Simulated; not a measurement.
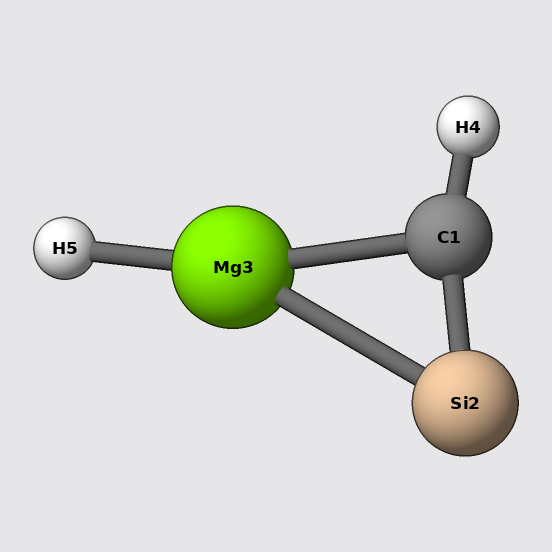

The questions are on Mulliken charges. The computed structure is the end point of a PBE0-D4/def2-TZVP optimisation. No frequency run is at hand to confirm it as a minimum. Method: RKS PBE0-D4/def2-TZVP.

Give the Mulliken charges atom by atom.

```csv
atom,value (e)
C1,−0.44
Si2,−0.04
Mg3,0.42
H4,0.18
H5,−0.12
```

Mulliken values depend strongly on the basis set and can even reverse the polarity of a bond.

Time and hardware: the PBE0-D4/def2-TZVP run behind this (5 atoms in its input) took 10 s on 2 threads of Arm Neoverse V2. The host was shared, so the time is rough. The program was a development build.
